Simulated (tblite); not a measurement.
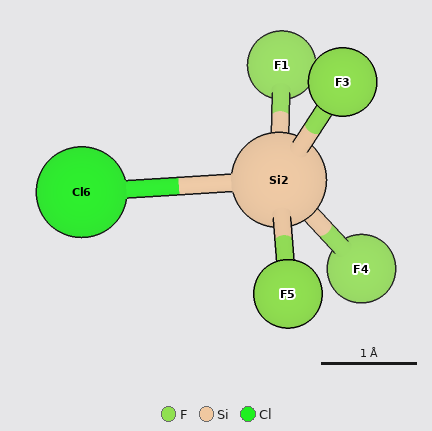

Figure 1. The structure (ball-and-stick view, seen at a tilt; atoms are numbered from 1 in the order of the input). Bond lengths as drawn: Cl–Si 2.08 Å and F–Si 1.63 to 1.66 Å.

## Run report: SiClF4 (charge −1), relaxed scan

System: SiClF4, charge −1, SMILES F[Si-](F)(F)(F)Cl.
Method: GFN2-xTB relaxed scan under a harmonic restraint, gas phase (tblite 0.8.0).

**Input**
```
{"job": {"xc": "GFN2-xTB", "basis": "xTB", "coordinate": [["a", [2, 1, 0], 0.5], ["a", [2, 1, 4], 0.5], ["a", [2, 1, 3], -0.5], ["a", [2, 1, 5], -0.5]], "kind": "drive"}, "charge": -1, "multiplicity": 1}
F      0.293063    -1.631848    -0.100580
Si     0.034794    -0.002531     0.056393
F      1.649040     0.225401     0.036183
F     -0.815669    -0.297684     1.415736
F     -0.161530     1.621467     0.321083
Cl    -0.996576     0.087185    -1.750390
```

The first line tells a small driver script what to run in tblite; the rest is the geometry in Å.

Run on 1 CPU thread, shared host.

Launched with:
```bash
OMP_NUM_THREADS=1 python <driver script> task.json out
```

**Log**
```
point  coordinate     E/eV
  0    -24.600     -700.16288
  1    -17.000     -700.13218
  2     -9.300     -700.09715
  3     -1.400     -700.06700
  4      6.600     -700.04854
  5     14.500     -700.04317
  6     22.400     -700.04764
  7     30.000     -700.05256
```

**Key numbers**

```tsv
quantity	value
outcome	converged
peak memory	0.18 GiB
```

The tblite run behind this (6 atoms in its input) took 0.39 s on one thread of Arm Neoverse V1. The machine was shared, so the time is rough.
